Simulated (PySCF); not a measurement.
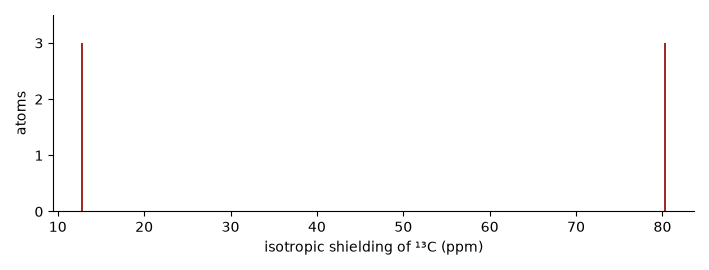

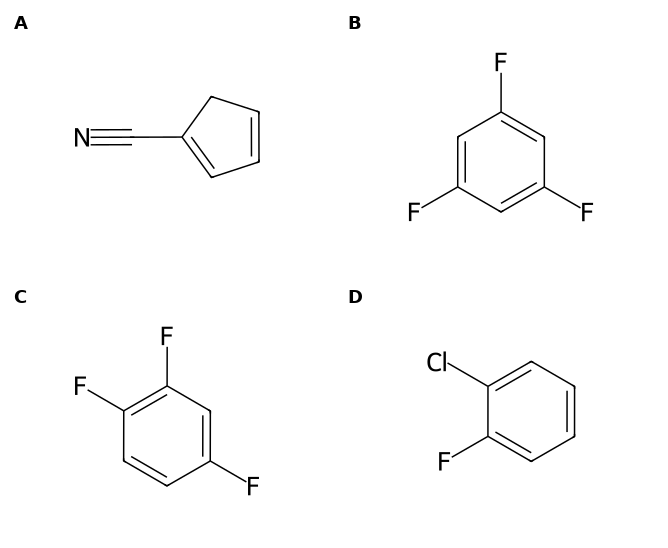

The sticks are computed shieldings of one of the molecules, for one fixed geometry (PBE0-D3(BJ)/def2-SVP) with near-equal lines merged to their mean. Low shielding means a high chemical shift. Method: GIAO PBE0/pcSseg-1 NMR shielding, non-relativistic, gas phase (PySCF 2.14.0).

Match the spectrum to a structure.

B, `Fc1cc(F)cc(F)c1`. Its 6 C atoms give lines at 12.8 (3 atoms), 80.3 (3 atoms) ppm.

Timing: 4 timed runs behind this (PBE0/pcSseg-1 NMR shielding; inputs of 12 atoms) took 14 to 17 s of wall time each, on one thread (processor not recorded).
